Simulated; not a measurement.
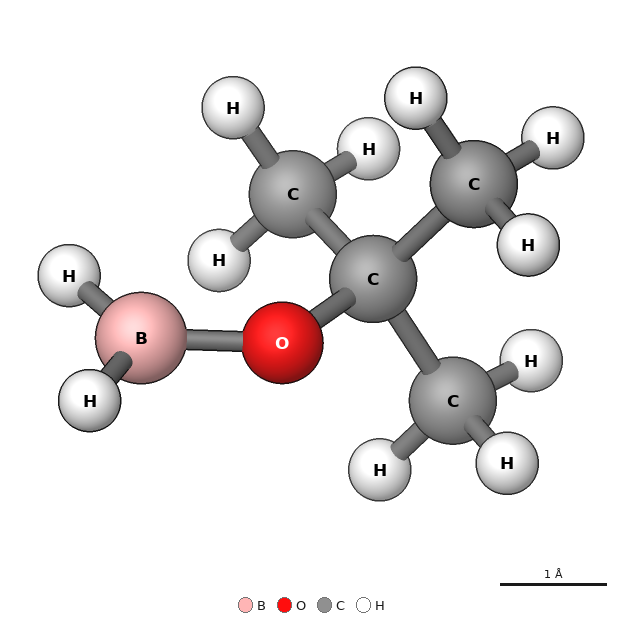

The structure as it stands in the input.

The calculation was set up as follows.

```yaml
crystal:
  periodic: [false, false, false]
  atoms:
    - {symbol: B, position_ang: [-0.720823, -2.182194, 0.098995]}
    - {symbol: O, position_ang: [-0.324264, -1.065522, 0.717123]}
    - {symbol: C, position_ang: [0.067646, 0.191341, 0.132064]}
    - {symbol: C, position_ang: [-0.027401, 0.200500, -1.381828]}
    - {symbol: C, position_ang: [1.500565, 0.426313, 0.581487]}
    - {symbol: C, position_ang: [-0.862955, 1.231560, 0.733955]}
    - {symbol: H, position_ang: [-0.994306, -3.104931, 0.813843]}
    - {symbol: H, position_ang: [-0.803116, -2.270056, -1.094534]}
    - {symbol: H, position_ang: [-1.047222, 0.011826, -1.722174]}
    - {symbol: H, position_ang: [0.277006, 1.183266, -1.747618]}
    - {symbol: H, position_ang: [0.627477, -0.547557, -1.831997]}
    - {symbol: H, position_ang: [1.850542, 1.405960, 0.249669]}
    - {symbol: H, position_ang: [1.566275, 0.382180, 1.669906]}
    - {symbol: H, position_ang: [2.162004, -0.336286, 0.164652]}
    - {symbol: H, position_ang: [-0.816215, 1.193583, 1.823573]}
    - {symbol: H, position_ang: [-1.894232, 1.045782, 0.426278]}
    - {symbol: H, position_ang: [-0.579880, 2.234031, 0.406605]}
basis:
  gaussian: {orbitals: def2-SVP}
hamiltonian: {xc: {name: PBE}}
md: {timestep: 1 fs, n_steps: 20, ensemble: nvt_nose_hoover, temperature: 1500, initial_velocities: maxwell_boltzmann, seed: 279}
```

Command:

```sh
dft run in.yaml --threads 4 --pin off --events-out ev --progress --plain --max-ram 11315MiB
```

Output (its end):

```
mean field -7035.29399042 eV, -258.5422854543 hartree, gradient 2.9e-5 eV, S^2 0.000000; 1 other end points of the search recorded, 0 dependent functions left out
the calculation of the forces begins
reference -7035.29403112 eV, -258.5422869502 hartree; 24, 24 occupied and 115, 115 virtual orbitals, 1567 factors
md step    20: t =    20.00 fs  T =   675.8 K  F+E_penalty+E_count = -7035.29399042 eV  E_kin = 1.310355 eV  conserved = -7034.00963827 eV  (30 SCF iters)
Total energy: -7035.29403112 eV, -258.5422869502 hartree
Atom 0 at    -0.742737    -2.288263     0.132338 Å, force    -0.393475    -4.579047    -0.570143 eV/Å
Atom 1 at    -0.395196    -1.187620     0.672595 Å, force     1.649133     5.380973     1.093888 eV/Å
Atom 2 at     0.118952     0.180987     0.158106 Å, force    -2.159930     1.002676     0.336285 eV/Å
Atom 3 at    -0.031301     0.310431    -1.306839 Å, force     0.843904    -0.242886    -2.588661 eV/Å
Atom 4 at     1.572350     0.505750     0.527278 Å, force    -0.606241    -2.802646     1.648133 eV/Å
Atom 5 at    -0.898472     1.291661     0.734590 Å, force     2.643232    -0.849783    -2.801121 eV/Å
Atom 6 at    -1.215530    -3.065456     1.021658 Å, force    -0.025522     0.307636    -0.726653 eV/Å
Atom 7 at    -0.463514    -2.846450    -0.957961 Å, force    -0.279075     0.906510     0.135133 eV/Å
Atom 8 at    -1.014542     0.263587    -1.767993 Å, force    -1.060546    -0.902757     0.307139 eV/Å
Atom 9 at     0.196797     1.315063    -1.742597 Å, force     0.684357    -0.000812     0.726569 eV/Å
Atom 10 at     0.631228    -0.412130    -1.845823 Å, force    -0.195758     0.129082    -0.020166 eV/Å
Atom 11 at     2.097414     1.082600    -0.204658 Å, force    -0.070480     2.262116    -0.284415 eV/Å
Atom 12 at     1.601070     0.686393     1.653257 Å, force     0.738800     0.260390    -1.211202 eV/Å
Atom 13 at     2.220530    -0.359014     0.229149 Å, force    -0.430252    -0.692070     0.936773 eV/Å
Atom 14 at    -1.156422     1.178049     1.706489 Å, force    -0.592616    -0.706502     4.076310 eV/Å
Atom 15 at    -1.837496     1.353654     0.215386 Å, force    -0.771885    -0.117643    -0.965541 eV/Å
Atom 16 at    -0.347399     2.227739     0.634987 Å, force     0.026355     0.644760    -0.092330 eV/Å
Dipole moment:     0.221374     0.614455    -0.201407 e Å
```

The calculation finished and met its thresholds.

Time and hardware: the run behind this (17 atoms in its input) took 37 s of wall time on 4 threads of Arm Neoverse V2. The host was shared, and the program was a development build.
